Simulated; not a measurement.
# A breaking trace: apex to apex contact, between Ir (111) faces with pyramids, part 3 of 7

Aim: conductance and force as the electrodes are drawn apart.

DFT PBE, plane waves, PAW; relaxation of a junction, electrodes held but for their tips (the session's first sound run).

So far, conductance of the junction (G₀): step 3 (transmission between the leads, displacement 0 Å) 1.14.

### 5. Transmission, displacement 0.3 Å

This step: DFT PBE, plane waves, PAW; transmission of a junction between electrodes.

The transmission is computed for this geometry in the same way.

input.yaml reads:

```yaml
crystal:
  lattice:
    - [8.2095097296, 0.0, 0.0]
    - [4.1047548648, 7.1096439784, 0.0]
    - [0.0, 0.0, 22.5591544189]
  atoms:
    - { symbol: Ir, position: [0.722222222, 0.722222222, -2.0e-10] }
    - { symbol: Ir, position: [0.722222222, 0.055555556, -2.0e-10] }
    - { symbol: Ir, position: [0.722222222, 0.388888889, -2.0e-10] }
    - { symbol: Ir, position: [0.055555556, 0.722222222, -2.0e-10] }
    - { symbol: Ir, position: [0.0555555557, 0.0555555557, -2.0e-10] }
    - { symbol: Ir, position: [0.0555555557, 0.3888888887, -2.0e-10] }
    - { symbol: Ir, position: [0.388888889, 0.722222222, -2.0e-10] }
    - { symbol: Ir, position: [0.3888888887, 0.0555555557, -2.0e-10] }
    - { symbol: Ir, position: [0.388888889, 0.388888889, -2.0e-10] }
    - { symbol: Ir, position: [0.8333333333, 0.8333333333, 0.0990438513] }
    - { symbol: Ir, position: [0.833333333, 0.166666667, 0.0990438513] }
    - { symbol: Ir, position: [0.833333333, 0.5, 0.0990438513] }
    - { symbol: Ir, position: [0.166666667, 0.833333333, 0.0990438513] }
    - { symbol: Ir, position: [0.1666666667, 0.1666666667, 0.0990438513] }
    - { symbol: Ir, position: [0.166666667, 0.5, 0.0990438513] }
    - { symbol: Ir, position: [0.5, 0.833333333, 0.0990438513] }
    - { symbol: Ir, position: [0.5, 0.166666667, 0.0990438513] }
    - { symbol: Ir, position: [0.5, 0.5, 0.0990438513] }
    - { symbol: Ir, position: [0.9444444443, 0.9444444443, 0.1980877028] }
    - { symbol: Ir, position: [0.944444444, 0.277777778, 0.1980877028] }
    - { symbol: Ir, position: [0.9444444443, 0.6111111113, 0.1980877028] }
    - { symbol: Ir, position: [0.277777778, 0.944444444, 0.1980877028] }
    - { symbol: Ir, position: [0.277777778, 0.277777778, 0.1980877028] }
    - { symbol: Ir, position: [0.277777778, 0.611111111, 0.1980877028] }
    - { symbol: Ir, position: [0.6111111113, 0.9444444443, 0.1980877028] }
    - { symbol: Ir, position: [0.611111111, 0.277777778, 0.1980877028] }
    - { symbol: Ir, position: [0.611111111, 0.611111111, 0.1980877028] }
    - { symbol: Ir, position: [0.3968408476, 0.3968408476, 0.2922816678] }
    - { symbol: Ir, position: [0.7063183047, 0.3968408476, 0.2922816678] }
    - { symbol: Ir, position: [0.3968408476, 0.7063183047, 0.2922816678] }
    - { symbol: Ir, position: [0.5, 0.5, 0.3858425418] }
    - { symbol: Ir, position: [0.5, 0.5, 0.5151136068] }
    - { symbol: Ir, position: [0.6031591524, 0.6031591524, 0.6086744808] }
    - { symbol: Ir, position: [0.2936816953, 0.6031591524, 0.6086744808] }
    - { symbol: Ir, position: [0.6031591524, 0.2936816953, 0.6086744808] }
    - { symbol: Ir, position: [0.388888889, 0.388888889, 0.7028684458] }
    - { symbol: Ir, position: [0.388888889, 0.722222222, 0.7028684458] }
    - { symbol: Ir, position: [0.3888888887, 0.0555555557, 0.7028684458] }
    - { symbol: Ir, position: [0.722222222, 0.388888889, 0.7028684458] }
    - { symbol: Ir, position: [0.722222222, 0.722222222, 0.7028684458] }
    - { symbol: Ir, position: [0.722222222, 0.055555556, 0.7028684458] }
    - { symbol: Ir, position: [0.0555555557, 0.3888888887, 0.7028684458] }
    - { symbol: Ir, position: [0.055555556, 0.722222222, 0.7028684458] }
    - { symbol: Ir, position: [0.0555555557, 0.0555555557, 0.7028684458] }
    - { symbol: Ir, position: [0.5, 0.5, 0.8019122973] }
    - { symbol: Ir, position: [0.5, 0.833333333, 0.8019122973] }
    - { symbol: Ir, position: [0.5, 0.166666667, 0.8019122973] }
    - { symbol: Ir, position: [0.833333333, 0.5, 0.8019122973] }
    - { symbol: Ir, position: [0.8333333333, 0.8333333333, 0.8019122973] }
    - { symbol: Ir, position: [0.833333333, 0.166666667, 0.8019122973] }
    - { symbol: Ir, position: [0.166666667, 0.5, 0.8019122973] }
    - { symbol: Ir, position: [0.166666667, 0.833333333, 0.8019122973] }
    - { symbol: Ir, position: [0.1666666667, 0.1666666667, 0.8019122973] }
    - { symbol: Ir, position: [0.611111111, 0.611111111, 0.9009561488] }
    - { symbol: Ir, position: [0.6111111113, 0.9444444443, 0.9009561488] }
    - { symbol: Ir, position: [0.611111111, 0.277777778, 0.9009561488] }
    - { symbol: Ir, position: [0.9444444443, 0.6111111113, 0.9009561488] }
    - { symbol: Ir, position: [0.9444444443, 0.9444444443, 0.9009561488] }
    - { symbol: Ir, position: [0.944444444, 0.277777778, 0.9009561488] }
    - { symbol: Ir, position: [0.277777778, 0.611111111, 0.9009561488] }
    - { symbol: Ir, position: [0.277777778, 0.944444444, 0.9009561488] }
    - { symbol: Ir, position: [0.277777778, 0.277777778, 0.9009561488] }
kpoints:
  mp_grid: { grid: [4, 4, 1] }
scf:
  occupations: { method: fermi_dirac, width: 0.1 }
hamiltonian:
  xc: pbe
output:
  transmission:
    leads: [[53, 0]]
    e_range: [-0.42, 0.42]
    de: 0.035
    kmesh: [4, 4]
  write_potential: true
  write_density: true
  volumetric_format: npy
```

Launch:

```console
$ dft run input.yaml --threads 16 --pin off --max-ram 61440MiB --backend cuda --events-out ev --progress --plain --runs-dir out --max-vram 78GiB
```

Numbers of over 12 decimals in the logs are rounded to 6 here.

The program printed:

```text
[...]
Crystal: 62 atoms, lattice volume = 1316.703 Å³
Basis set: ecut = 420 eV, 25845 PW (Γ)
Bands: 633, of which v1, the nominal top of the filled ones, is band 527 counted from 1 (526 counted from 0)
Symmetry: 12 space group operations
[...]
k-points: 4 of 16
[...]
SCF iter   1: F=—  HF=-739964.650485 eV  |F-HF|=—  |Δ(HF+E_count)|=         —  Δρ=1.86e-2  dr2=9.92e1  ethr=1.77e-3  ⟨swp⟩=7.8  Hψ=9629  notcnv=0  defer=84
[...]
SCF iter   6: F=—  HF=-739963.398907 eV  |F-HF|=—  |Δ(HF+E_count)|=   2.89e-2  Δρ=1.62e-4  dr2=8.95e-4  ethr=3.98e-7  ⟨swp⟩=2.8  Hψ=3988  notcnv=0  defer=124
[...]
SCF iter   9: F=—  HF=-739963.407732 eV  |F-HF|=—  |Δ(HF+E_count)|=   8.87e-3  Δρ=9.52e-6  dr2=3.91e-6  ethr=1.67e-9  ⟨swp⟩=2.5  Hψ=4153  notcnv=0  defer=123
[...]
SCF iter  11: F=-739963.407732 eV  HF=-739963.407732 eV  |F-HF|=9.43e-9  |Δ(HF+E_count)|=   8.34e-8  Δρ=1.43e-6  dr2=4.26e-8  ethr=9.49e-12  ⟨swp⟩=12.2  Hψ=7690  notcnv=0
SCF 1 converged in 11 iterations: F = -739963.407732 eV  dr2 = 4.26e-8
[...]
transmission: 28 of 160 steps passed
transmission: 40 of 160 steps passed
[...]
transmission: 160 of 160 steps passed
[...]
SCF converged after 11 iterations
[...]
--- Transmission ---
  basis      : 511 plane waves across, 40 finite elements along
  points     : 4, standing for a mesh of 4 x 4
  on the GPU : 4 of these points
[...]
filled         : 32.3 meV under the level at which it is neutral
    channels       : 1.325000e1 a spin
[...]
junction   : crystal 0 to crystal 0, -0.42 to 19.91 Å
    transmission   : 1.021698e0 a spin
[...]
resistance     : 6.8612e-3 Ω µm² beyond half of each lead's own
```

Elapsed: 70 s, on 1 × NVIDIA GB200 with 16 threads of Arm Neoverse V2, shared host; peak memory 5.8 GiB; 10 min of CPU time.

Numbers from this step:

```yaml
energy_at_zero_smearing: -739962.3014 eV
transmission_at_the_energy_nearest_the_fermi_level_one_spin: 1.022
step_of_the_lead_s_hamiltonian: 31.5 meV
conductance_of_the_junction: 1.013 G₀
```

The transmission, one spin by energy, zero at the Fermi level:

| energy (eV) | transmission, one spin |
| --- | --- |
| -0.420 | 1.35 |
| -0.350 | 1.28 |
| -0.280 | 0.945 |
| -0.210 | 0.829 |
| -0.175 | 0.811 |
| -0.105 | 0.860 |
| -0.035 | 0.964 |
| 0.000 | 1.02 |
| 0.035 | 1.06 |
| 0.105 | 1.08 |
| 0.175 | 1.40 |
| 0.210 | 1.53 |
| 0.280 | 1.77 |
| 0.350 | 1.91 |
| 0.385 | 2.11 |
| 0.420 | 1.98 |

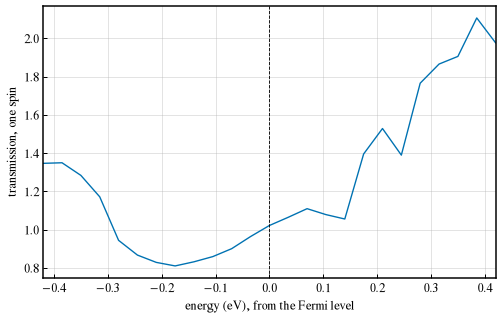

Transmission, one spin against energy.

The conductance is 1.01 G₀. The conductance is 0.89 times that of the last run that gave one. The lead's Hamiltonian steps by 31.5 meV, which the program calls too much for a lead. The largest term of the program's error estimate is 22 %, from the steps of its leads' Hamiltonians or their offsets.

### 6. Relaxing the junction, displacement 0.6 Å

This step: DFT PBE, plane waves, PAW; relaxation of a junction, electrodes held but for their tips.

The electrodes are moved to a displacement of 0.6 Å, starting from the last relaxed geometry, with the added length put in thirds behind each tip atom and into one gap between the tips; the free atoms then relax.

The cell differs from the one that the last finished run ended in (c 22.559 → 22.859 Å).

input.yaml reads:

```yaml
crystal:
  lattice:
    - [8.2095097296, 0.0, 0.0]
    - [4.1047548648, 7.1096439784, 0.0]
    - [0.0, 0.0, 22.8591544189]
  atoms:
    - { symbol: Ir, position: [0.722222222, 0.722222222, 0.0] }
    - { symbol: Ir, position: [0.722222222, 0.055555556, 0.0] }
    - { symbol: Ir, position: [0.722222222, 0.388888889, 0.0] }
    - { symbol: Ir, position: [0.055555556, 0.722222222, 0.0] }
    - { symbol: Ir, position: [0.055555556, 0.055555556, 0.0] }
    - { symbol: Ir, position: [0.055555556, 0.388888889, 0.0] }
    - { symbol: Ir, position: [0.388888889, 0.722222222, 0.0] }
    - { symbol: Ir, position: [0.388888889, 0.055555556, 0.0] }
    - { symbol: Ir, position: [0.388888889, 0.388888889, 0.0] }
    - { symbol: Ir, position: [0.833333333, 0.833333333, 0.097744015] }
    - { symbol: Ir, position: [0.833333333, 0.166666667, 0.097744015] }
    - { symbol: Ir, position: [0.833333333, 0.5, 0.097744015] }
    - { symbol: Ir, position: [0.166666667, 0.833333333, 0.097744015] }
    - { symbol: Ir, position: [0.166666667, 0.166666667, 0.097744015] }
    - { symbol: Ir, position: [0.166666667, 0.5, 0.097744015] }
    - { symbol: Ir, position: [0.5, 0.833333333, 0.097744015] }
    - { symbol: Ir, position: [0.5, 0.166666667, 0.097744015] }
    - { symbol: Ir, position: [0.5, 0.5, 0.097744015] }
    - { symbol: Ir, position: [0.944444444, 0.944444444, 0.19548803] }
    - { symbol: Ir, position: [0.944444444, 0.277777778, 0.19548803] }
    - { symbol: Ir, position: [0.944444444, 0.611111111, 0.19548803] }
    - { symbol: Ir, position: [0.277777778, 0.944444444, 0.19548803] }
    - { symbol: Ir, position: [0.277777778, 0.277777778, 0.19548803] }
    - { symbol: Ir, position: [0.277777778, 0.611111111, 0.19548803] }
    - { symbol: Ir, position: [0.611111111, 0.944444444, 0.19548803] }
    - { symbol: Ir, position: [0.611111111, 0.277777778, 0.19548803] }
    - { symbol: Ir, position: [0.611111111, 0.611111111, 0.19548803] }
    - { symbol: Ir, position: [0.396840848, 0.396840848, 0.288445808] }
    - { symbol: Ir, position: [0.706318305, 0.396840848, 0.288445808] }
    - { symbol: Ir, position: [0.396840848, 0.706318305, 0.288445808] }
    - { symbol: Ir, position: [0.5, 0.5, 0.385153419] }
    - { symbol: Ir, position: [0.5, 0.5, 0.517102566] }
    - { symbol: Ir, position: [0.603159152, 0.603159152, 0.613810176] }
    - { symbol: Ir, position: [0.293681695, 0.603159152, 0.613810176] }
    - { symbol: Ir, position: [0.603159152, 0.293681695, 0.613810176] }
    - { symbol: Ir, position: [0.388888889, 0.388888889, 0.706767954] }
    - { symbol: Ir, position: [0.388888889, 0.722222222, 0.706767954] }
    - { symbol: Ir, position: [0.388888889, 0.055555556, 0.706767954] }
    - { symbol: Ir, position: [0.722222222, 0.388888889, 0.706767954] }
    - { symbol: Ir, position: [0.722222222, 0.722222222, 0.706767954] }
    - { symbol: Ir, position: [0.722222222, 0.055555556, 0.706767954] }
    - { symbol: Ir, position: [0.055555556, 0.388888889, 0.706767954] }
    - { symbol: Ir, position: [0.055555556, 0.722222222, 0.706767954] }
    - { symbol: Ir, position: [0.055555556, 0.055555556, 0.706767954] }
    - { symbol: Ir, position: [0.5, 0.5, 0.80451197] }
    - { symbol: Ir, position: [0.5, 0.833333333, 0.80451197] }
    - { symbol: Ir, position: [0.5, 0.166666667, 0.80451197] }
    - { symbol: Ir, position: [0.833333333, 0.5, 0.80451197] }
    - { symbol: Ir, position: [0.833333333, 0.833333333, 0.80451197] }
    - { symbol: Ir, position: [0.833333333, 0.166666667, 0.80451197] }
    - { symbol: Ir, position: [0.166666667, 0.5, 0.80451197] }
    - { symbol: Ir, position: [0.166666667, 0.833333333, 0.80451197] }
    - { symbol: Ir, position: [0.166666667, 0.166666667, 0.80451197] }
    - { symbol: Ir, position: [0.611111111, 0.611111111, 0.902255985] }
    - { symbol: Ir, position: [0.611111111, 0.944444444, 0.902255985] }
    - { symbol: Ir, position: [0.611111111, 0.277777778, 0.902255985] }
    - { symbol: Ir, position: [0.944444444, 0.611111111, 0.902255985] }
    - { symbol: Ir, position: [0.944444444, 0.944444444, 0.902255985] }
    - { symbol: Ir, position: [0.944444444, 0.277777778, 0.902255985] }
    - { symbol: Ir, position: [0.277777778, 0.611111111, 0.902255985] }
    - { symbol: Ir, position: [0.277777778, 0.944444444, 0.902255985] }
    - { symbol: Ir, position: [0.277777778, 0.277777778, 0.902255985] }
kpoints:
  mp_grid: { grid: [2, 2, 1] }
scf:
  occupations: { method: fermi_dirac, width: 0.1 }
hamiltonian:
  xc: pbe
relax:
  constraints:
    - { sites: [0, 1, 2, 3, 4, 5, 6, 7, 8, 9, 10, 11, 12, 13, 14, 15, 16, 17, 18, 19, 20, 21, 22, 23, 24, 25, 26, 35, 36, 37, 38, 39, 40, 41, 42, 43, 44, 45, 46, 47, 48, 49, 50, 51, 52, 53, 54, 55, 56, 57, 58, 59, 60, 61] }
  f_tol: 0.05
  max_steps: 45
```

The program printed:

```text
[...]
Crystal: 62 atoms, lattice volume = 1334.213 Å³
Basis set: ecut = 420 eV, 26099 PW (Γ), exchange–correlation on 120×120×320 points (8 copies of the dense FFT grid, shifted against one another)
Bands: 633, of which v1, the nominal top of the filled ones, is band 527 counted from 1 (526 counted from 0)
Symmetry: 12 space group operations
[...]
k-points: 2 of 4
[...]
- { symbol: Ir, position: [0.055556, 0.055556, -1.9354839807474553e-10] }
    - { symbol: Ir, position: [0.055556, 0.388889, -1.9354839807474553e-10] }
    - { symbol: Ir, position: [0.388888889, 0.722222222, -1.9354839807474553e-10] }
    - { symbol: Ir, position: [0.388889, 0.055556, -1.9354839807474553e-10] }
[...]
- { symbol: Ir, position: [0.944444, 0.277777778, 0.902256] }
    - { symbol: Ir, position: [0.277777778, 0.611111, 0.902256] }
    - { symbol: Ir, position: [0.277777778, 0.944444444, 0.902256] }
    - { symbol: Ir, position: [0.277778, 0.277777778, 0.902256] }
[key lines of the parts left out:]
SCF converged after 7 iterations
```

Run time: 3.7 s. Hardware: 1 × NVIDIA GB200 with 16 threads; peak memory 1.6 GiB.

Relaxation path:

| step | energy less that of the first step (eV) | largest force component (eV/Å) |
| --- | --- | --- |
| 1 | 0.0000 | 1.4638 |
| 2 | -0.1525 | 1.1171 |
| 3 | -0.2199 | 0.0563 |
| 4 | -0.2205 | 0.0033 |

Forces are held to the 12 operations that the run works with; a distortion that breaks them can't arise in this run.

The atoms that moved most (Å):

| atom | dx | dy | dz | length |
| --- | --- | --- | --- | --- |
| Ir31 | 0.000 | 0.000 | -0.141 | 0.141 |
| Ir32 | 0.000 | 0.000 | 0.141 | 0.141 |
| Ir33 | 0.002 | 0.001 | 0.012 | 0.012 |
| Ir34 | -0.002 | 0.001 | 0.012 | 0.012 |
| Ir35 | 0.000 | -0.002 | 0.012 | 0.012 |
| Ir28 | -0.002 | -0.001 | -0.012 | 0.012 |
| Ir29 | 0.002 | -0.001 | -0.012 | 0.012 |
| Ir30 | 0.000 | 0.002 | -0.012 | 0.012 |

The largest force component on a free atom ends at 0.003 eV/Å, under the limit of 0.05. The apex atoms end 3.30 Å apart.

(Part 3 of 7 ends here.)

[Logs are printed without paths, hosts, clocks, repeated set-up lines and the standing remarks that a program may print on its own settings, such as how far it seeks lower states.]

[Hosts, paths, dates, database ids (printed as entryN), source tags and the programs' standing remarks are cut or masked in the printed files.]
